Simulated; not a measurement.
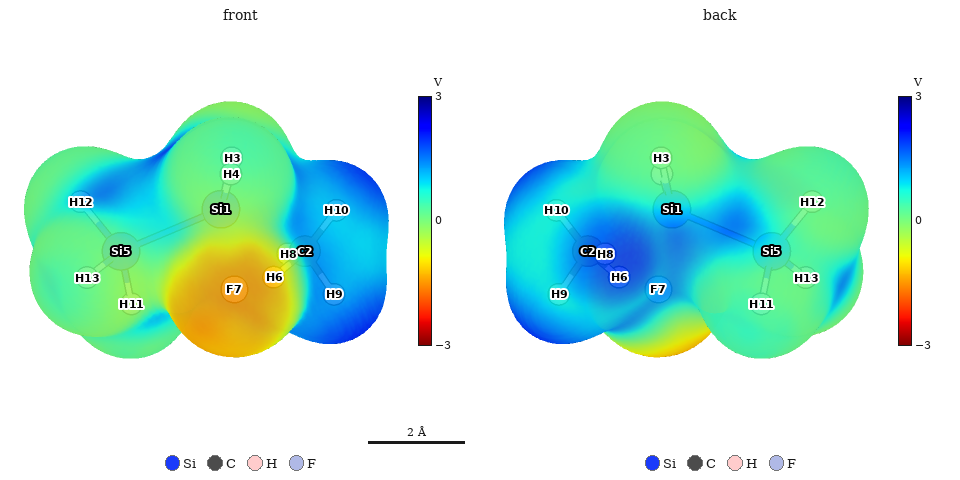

H5Si2···CH4···F. The electrostatic potential painted on the density surface at 0.004 e/bohr³, seen from the front and from behind; red is negative and blue positive.

A transition-state structure; geometry: PBE0-D4/def2-TZVP.

Method: RKS PBE0-D4/def2-TZVPP.

```csv
atom,x (Å),y (Å),z (Å)
Si,-0.2995,-0.7385,0.1177
C,-0.3992,0.8277,1.5607
H,-1.7942,-0.5790,0.0562
H,-0.1570,-2.1001,0.6805
Si,0.3988,-0.2398,-2.0545
H,0.7247,0.2715,1.2047
F,1.5895,-0.4229,0.6634
H,-0.9072,1.5522,0.9275
H,0.3094,1.3957,2.1826
H,-1.0940,0.3396,2.2405
H,0.6411,1.2283,-2.1310
H,-0.6645,-0.5829,-3.0380
H,1.6522,-0.9516,-2.4104
```

> Where is the surface potential most negative and most positive?

The most negative region (about −1.5 V, or −35 kcal/mol for a unit charge) lies over F7, the most positive (about +2.0 V, or +46 kcal/mol for a unit charge) over H9.

The PBE0-D4/def2-TZVPP run behind this (13 atoms in its input) needed 0.95 s (wall time) on 8 threads of Intel Xeon 6975P-C. The command was `dft run in.yaml --threads 8 --pin off --events-out ev --progress --plain --max-ram 19148MiB`. The host was shared with other jobs. The program was a development build.
